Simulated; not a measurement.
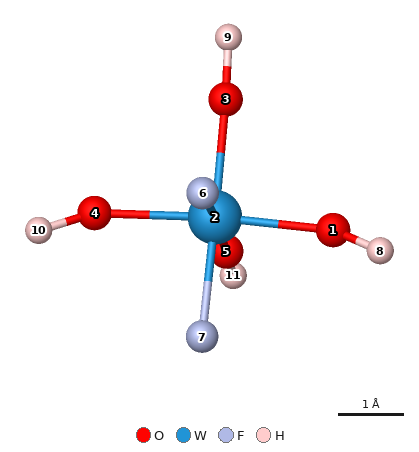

This is the input geometry for a relaxation of WH4O4F2. A ball-and-stick model, seen at a tilt.

The start comes from GFN2-xTB.

The calculation used an electronic-structure code, RKS PBE0-D4/def2-TZVP.

Input
```yaml
crystal:
  periodic: [false, false, false]
  atoms:
    - {symbol: O, position_ang: [-1.319170, -1.041370, 0.838330]}
    - {symbol: W, position_ang: [-0.089820, 0.114900, 0.053930]}
    - {symbol: O, position_ang: [1.357820, -0.752820, 0.825980]}
    - {symbol: O, position_ang: [0.987310, 1.460900, -0.650890]}
    - {symbol: O, position_ang: [-0.057310, -0.859610, -1.526260]}
    - {symbol: F, position_ang: [-0.266350, 1.208820, 1.625080]}
    - {symbol: F, position_ang: [-1.592520, 1.118470, -0.603070]}
    - {symbol: H, position_ang: [-2.125120, -1.194980, 1.342990]}
    - {symbol: H, position_ang: [2.113530, -1.121840, 1.292270]}
    - {symbol: H, position_ang: [1.133140, 2.394760, -0.836380]}
    - {symbol: H, position_ang: [-0.141520, -1.327230, -2.361980]}
basis:
  gaussian: {orbitals: def2-TZVP}
hamiltonian: {xc: pbe0, dispersion: d4}
relax: {f_tol: 0.005, max_steps: 150}
```

Launched with:
```bash
dft run in.yaml --threads 4 --pin off --events-out ev --progress --plain --max-ram 11315MiB
```

What does the optimiser find from here?

Answer. Over 39 accepted moves (47 points after the start) the energy falls by 11.7 kcal/mol. The largest force component goes from 0.78 to 0.0025 eV/Å. The line search rejected the trial steps at points 5, 13, 16, 28, 29, 31, 32, 35 of the run, counted from 0. H10 moves most after the best rigid fit: 0.74 Å. By element the largest moves are H 0.74 Å, F 0.63 Å, O 0.33 Å, W 0.15 Å. Near-neighbour distances that change, for instance: W2–F6 1.923 → 1.894 Å, W2–O3 1.856 → 1.877 Å, W2–O5 1.857 → 1.873 Å, W2–F7 1.923 → 1.914 Å. Bond angles that change, for instance: W2–O3–H9 173.8° → 120.3°, W2–O5–H11 173.5° → 124.4°, W2–O4–H10 149.4° → 121.8°. The run took 4.6 min on 4 threads of Arm Neoverse V2, on a shared host.

History of the run:

```json
{"step": "0", "E − E(0), kcal/mol": "0.00", "largest force component, eV/Å": "0.7780", "note": ""}
{"step": "1", "E − E(0), kcal/mol": "-2.26", "largest force component, eV/Å": "0.5629", "note": ""}
{"step": "2", "E − E(0), kcal/mol": "-3.85", "largest force component, eV/Å": "0.5204", "note": ""}
{"step": "3", "E − E(0), kcal/mol": "-5.76", "largest force component, eV/Å": "0.4266", "note": ""}
{"step": "4", "E − E(0), kcal/mol": "-7.30", "largest force component, eV/Å": "0.2720", "note": ""}
{"step": "5", "E − E(0), kcal/mol": "-4.27", "largest force component, eV/Å": "2.5750", "note": "rejected"}
{"step": "6", "E − E(0), kcal/mol": "-8.39", "largest force component, eV/Å": "0.1481", "note": ""}
{"step": "7", "E − E(0), kcal/mol": "-8.89", "largest force component, eV/Å": "0.1132", "note": ""}
{"step": "8", "E − E(0), kcal/mol": "-8.94", "largest force component, eV/Å": "0.0967", "note": ""}
{"step": "9", "E − E(0), kcal/mol": "-8.95", "largest force component, eV/Å": "0.1302", "note": ""}
{"step": "10", "E − E(0), kcal/mol": "-8.96", "largest force component, eV/Å": "0.9019", "note": ""}
{"step": "12", "E − E(0), kcal/mol": "-10.08", "largest force component, eV/Å": "0.3742", "note": ""}
{"step": "14", "E − E(0), kcal/mol": "-10.58", "largest force component, eV/Å": "0.1772", "note": ""}
{"step": "16", "E − E(0), kcal/mol": "-10.83", "largest force component, eV/Å": "0.9775", "note": "rejected"}
{"step": "18", "E − E(0), kcal/mol": "-11.18", "largest force component, eV/Å": "0.0775", "note": ""}
{"step": "20", "E − E(0), kcal/mol": "-11.23", "largest force component, eV/Å": "0.1409", "note": ""}
{"step": "22", "E − E(0), kcal/mol": "-11.25", "largest force component, eV/Å": "0.0260", "note": ""}
{"step": "24", "E − E(0), kcal/mol": "-11.26", "largest force component, eV/Å": "0.0392", "note": ""}
{"step": "26", "E − E(0), kcal/mol": "-11.26", "largest force component, eV/Å": "0.0320", "note": ""}
{"step": "28", "E − E(0), kcal/mol": "-11.26", "largest force component, eV/Å": "0.2803", "note": "rejected"}
{"step": "29", "E − E(0), kcal/mol": "-11.25", "largest force component, eV/Å": "0.1182", "note": "rejected"}
{"step": "31", "E − E(0), kcal/mol": "-11.25", "largest force component, eV/Å": "0.4220", "note": "rejected"}
{"step": "33", "E − E(0), kcal/mol": "-11.27", "largest force component, eV/Å": "0.0051", "note": ""}
{"step": "35", "E − E(0), kcal/mol": "-11.27", "largest force component, eV/Å": "0.4231", "note": "rejected"}
{"step": "37", "E − E(0), kcal/mol": "-11.32", "largest force component, eV/Å": "0.1828", "note": ""}
{"step": "39", "E − E(0), kcal/mol": "-11.38", "largest force component, eV/Å": "0.5072", "note": ""}
{"step": "41", "E − E(0), kcal/mol": "-11.57", "largest force component, eV/Å": "0.3428", "note": ""}
{"step": "43", "E − E(0), kcal/mol": "-11.65", "largest force component, eV/Å": "0.0870", "note": ""}
{"step": "45", "E − E(0), kcal/mol": "-11.66", "largest force component, eV/Å": "0.0112", "note": ""}
{"step": "47", "E − E(0), kcal/mol": "-11.67", "largest force component, eV/Å": "0.0025", "note": ""}
```

Final geometry:

```xyz
11

O    -1.3917   -1.0377    0.8896
W    -0.0456   -0.0139    0.1038
O     1.4363   -1.0248    0.6572
O     0.8857    1.3200   -0.8471
O    -0.1432   -1.0394   -1.4603
F     0.2903    0.9329    1.7095
F    -1.5031    1.1942   -0.1770
H    -2.3118   -0.7679    0.9493
H     1.8889   -0.8119    1.4786
H     0.4773    2.1590   -1.0741
H     0.4170   -0.9106   -2.2294
```

After the run, drawn alike:

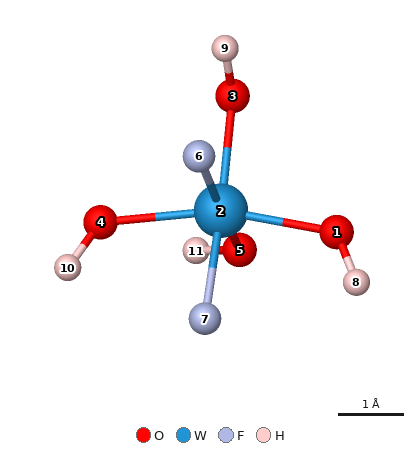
